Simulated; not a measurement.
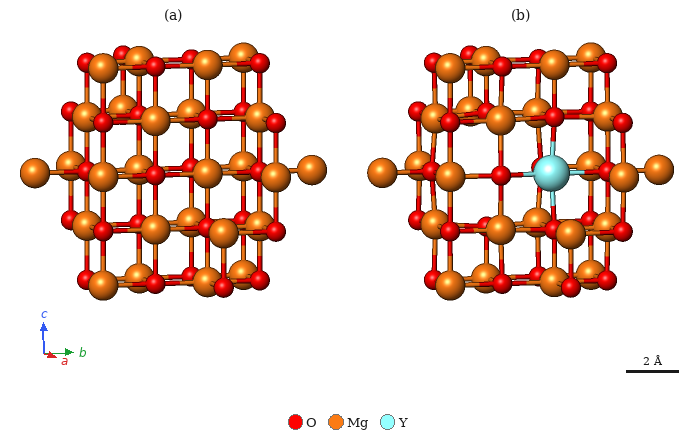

Left: perfect MgO. Right: the same region with a pair of point defects, after relaxing the atoms in a supercell of 64 sites. Style: ball-and-stick. Shown: the atoms within 5.4 Å of one point, in a slice 5.0 Å thick across the line of sight, slightly off an axis.

All numbers below come from DFT, PBEsol, PAW, plane waves. Settings: plane-wave cutoff 420 eV; k-point mesh 1 × 1 × 1; mesh shifted by (0.25, 0.25, 0.25); collinear spin. Fermi-Dirac smearing of 0.01 eV. The axes drawn are those of the host's conventional cell.

> What kind of defect was made?

A magnesium atom is replaced by yttrium and a magnesium atom is taken out (a vacancy), the two sites 3.0 Å apart.

The charge state of the cell is 0.

> How does the lattice respond?

In the host the Mg atom has 6 O at 2.11 Å; the Y atom ends with 6 O at 2.13 to 2.26 Å. Around the empty Mg site the host had 6 O at 2.11 Å; after relaxation the nearest atoms are 6 O at 2.20 to 2.26 Å. Of the host's atoms, an oxygen atom moves furthest from its site, by 0.18 Å. The Y atom itself moves 0.14 Å from where it was put. The cell's net moment is 1.00 μB.

Limits of the set-up: the periodic images lie only 8.4 Å apart, so the values are limited by the cell's size.

Cost: the run behind this (63 atoms in its input, 3 SCF iterations) took 10 s (wall time) on one NVIDIA GB200 GPU, with 8 threads of Arm Neoverse V2. The command was `dft run in.yaml --threads 8 --pin off --max-ram 118750MiB --runs-dir r --events-out ev --progress --plain --backend cuda --devices 0, --max-vram 170GiB`. The machine was shared with other jobs. The program was a development build.
